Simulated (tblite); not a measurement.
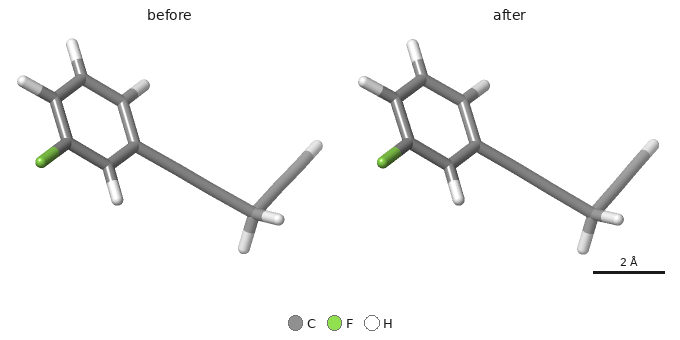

The structure of C11H7F before (left) and after (right) a relaxation, at one scale.

The picture is a stick view, seen at a tilt.

Computed with tblite 0.8.0, GFN2-xTB geometry optimisation, gas phase. 

What changed between the two?

After 38 geometry steps the energy has fallen by 0.077 eV. An H atom moves most after the best rigid fit: 0.12 Å. Largest moves by element: H 0.12 Å, C 0.10 Å, F 0.05 Å. Near-neighbour distances that change, for instance: C–C 1.481 → 1.451 Å, C–C 1.433 → 1.415 Å, C–C 1.400 → 1.385 Å, C–C 1.210 → 1.196 Å. The run took 0.3 s on 1 thread of Arm Neoverse V1, with other jobs on the host.
